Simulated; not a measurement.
Cl2H6NiP2 (cis-NiCl2(PH3)2) (charge +1, doublet)

```xyz
11

Ni    0.7365    0.7386   -0.0159
Cl    2.7638    0.5485    0.6402
Cl    0.5261    2.7508   -0.7110
P    -1.5013    0.8848    0.2138
H    -2.2016   -0.2382    0.7233
H    -2.1954    1.1748   -0.9786
H    -1.8670    1.9172    1.1014
P     0.8846   -1.5032   -0.2005
H     1.2023   -2.1708    1.0000
H     1.8989   -1.8853   -1.1020
H    -0.2469   -2.2173   -0.6706
```

Geometry: B3LYP-D4/def2-SVP.

The calculation used UKS PBE0-D4/def2-TZVP.

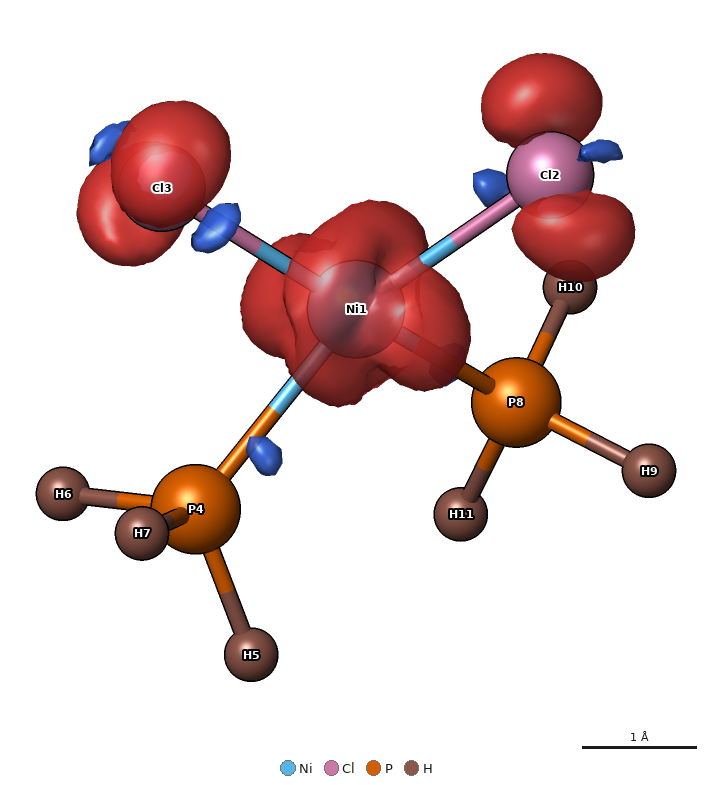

Figure 1. Isosurfaces of the spin density at +0.03 (red) and −0.03 e/Å³ (blue), seen at a tilt.

Q: Where is the unpaired spin?

A: The unpaired spin (1 electron) lies mostly on Ni1 (about 0.9), Cl2 (about 0.1) and Cl3 (about 0.1), in electrons by Hirshfeld's partition.

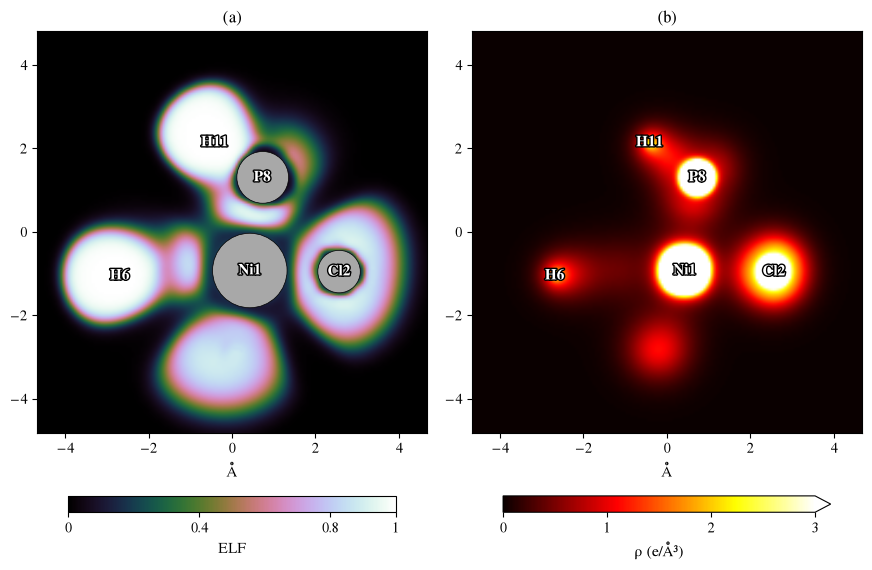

Figure 2. (a) ELF; (b) electron density on the plane of atoms Cl2, Ni1 and P8. Grey discs cover the atomic cores in the ELF map.

Q: What does the map show?

A: The plane passes through Ni, Cl, H and P nuclei. Ni–Cl (2.14 Å): ρ at the midpoint is about 0.7 e/Å³; the ELF peaks at about 0.80 in the valence shell of Cl, 0.8 Å from its nucleus, and is about 0.45 at the midpoint. Ni–P (2.25 Å): ρ is about 0.62 e/Å³ halfway; the ELF peaks at about 0.95 between the atoms. P–H (1.42 Å): ρ is about 1.2 e/Å³ halfway; the ELF climbs to about 1 towards the hydrogen, as it does in any bond to H.

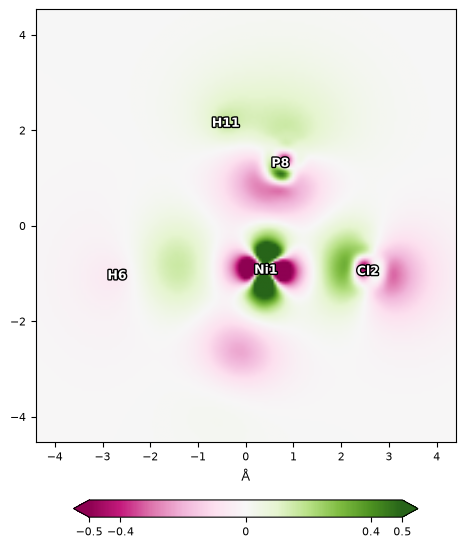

Figure 3. The LUMO (α) on the plane of atoms Cl2, Ni1 and P8 (values in Å⁻³ᐟ²; the overall sign is arbitrary).

Q: What is the character of this orbital?

A: Its weight (Hirshfeld) is mainly on Ni1 (about 35 %), P4 (about 15 %), P8 (about 15 %), Cl2 (about 15 %) and Cl3 (about 15 %). Its energy is −9.08 eV.

The PBE0-D4/def2-TZVP single point behind this (11 atoms in its input) took 42 s on 4 threads of Arm Neoverse V1. Launch command: `dft run in.yaml --threads 4 --pin off --events-out ev --progress --plain --max-ram 8704MiB`. The host was shared with other jobs. The program was a development build.
